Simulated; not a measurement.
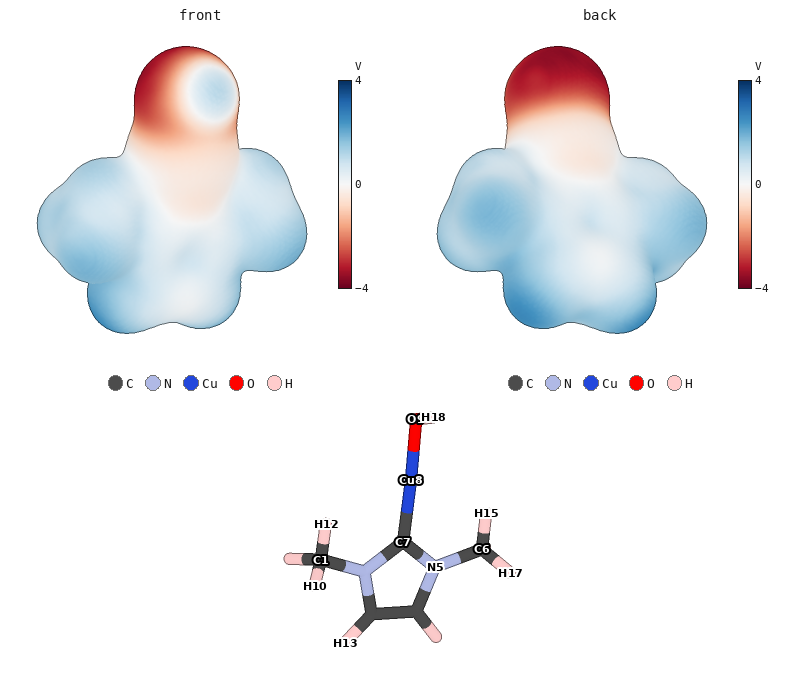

Figure 1: C5H9CuN2O (SMILES Cn1ccn(C)[c+]1[Cu-][OH]). The molecular electrostatic potential painted on the density surface at 0.004 e/bohr³, seen from the front and from behind; red is negative and blue positive. The bare structure is drawn below in the same view.

Geometry: PBE0-D4/def2-TZVP.

Level of theory: RKS PBE0-D4/def2-TZVPP.

Input

```
crystal:
  periodic: [false, false, false]
  atoms:
    - {symbol: C, position_ang: [1.864628, -1.225974, -0.995903]}
    - {symbol: N, position_ang: [0.812136, -0.245546, -0.868450]}
    - {symbol: C, position_ang: [0.528843, 0.720410, -1.802881]}
    - {symbol: C, position_ang: [-0.515567, 1.426957, -1.319581]}
    - {symbol: N, position_ang: [-0.835896, 0.868784, -0.106105]}
    - {symbol: C, position_ang: [-1.904523, 1.326620, 0.750338]}
    - {symbol: C, position_ang: [-0.023344, -0.170442, 0.192681]}
    - {symbol: Cu, position_ang: [-0.043325, -1.253074, 1.721490]}
    - {symbol: O, position_ang: [-0.119753, -2.370294, 3.121160]}
    - {symbol: H, position_ang: [2.834363, -0.733651, -1.086490]}
    - {symbol: H, position_ang: [1.694911, -1.856352, -1.870428]}
    - {symbol: H, position_ang: [1.856236, -1.844766, -0.099786]}
    - {symbol: H, position_ang: [1.083001, 0.824031, -2.720341]}
    - {symbol: H, position_ang: [-1.047891, 2.266513, -1.733493]}
    - {symbol: H, position_ang: [-1.929500, 0.682010, 1.627737]}
    - {symbol: H, position_ang: [-2.861903, 1.264989, 0.230234]}
    - {symbol: H, position_ang: [-1.727795, 2.357047, 1.063676]}
    - {symbol: H, position_ang: [0.335380, -2.037253, 3.896164]}
basis:
  gaussian: {orbitals: def2-TZVPP}
hamiltonian: {xc: pbe0, dispersion: d4}
output: {orbitals: {seedname: orbitals}}
```

Launched as:

```sh
dft run in.yaml --threads 4 --pin off --events-out ev --progress --plain --max-ram 66560MiB --backend cuda --devices 0, --max-vram 37GiB
```

Question: Where is the surface potential most negative and most positive?

Answer: The most negative region (about −3.5 V) lies over O9, the most positive (about +2.4 V) over H13 and H14. O9 is a likely acceptor of a hydrogen bond.

Cost: the PBE0-D4/def2-TZVPP single point behind this (18 atoms in its input) took 7 s of wall time on one NVIDIA H100 GPU, with 4 threads of AMD EPYC 7R13. The host and GPU were shared with other jobs. The program was a development build.
